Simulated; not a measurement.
# Bridging oxygens in 58SiO₂–15Na₂O–15K₂O–12Al₂O₃ (mol %) glass

A 58SiO₂–15Na₂O–15K₂O–12Al₂O₃ (mol %) glass at 2.60 g/cm³. 84 atoms were held at 4000 K as a melt, then quenched to 300 K at 30 K/ps, with the pair potential of Pedone and co-workers (2006). After that the atoms were relaxed with PBE in the fixed cell. At this density PBE finds a pressure of 2.4 GPa: the cell would rather grow.

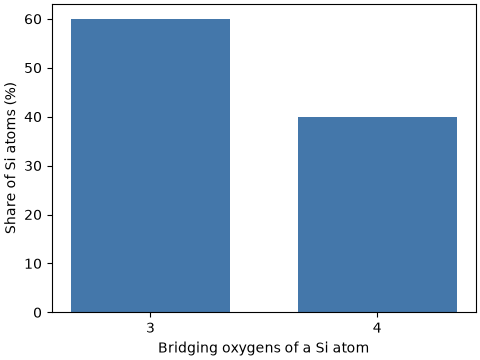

All 15 Si atoms have four oxygen neighbours. Bonds to Na and K aren't counted here. An oxygen bridges where it is bound to two or more Si or Al atoms: 37 of the 47 oxygens do, 10 hang on one such atom. On average a Si atom has 3.40 bridging oxygens. Neighbouring units (each a Si or Al atom with its oxygens) share one corner each, never an edge.

Values given without a source come from calculations.

Measured cost: 3.3 min on 4 threads of AMD EPYC 7R43 (Zen 3), shared host (relaxation of atoms, PBE, K8Na8Al6Si15O47, 84 atoms, k-mesh 1×1×1, cutoff 420 eV).
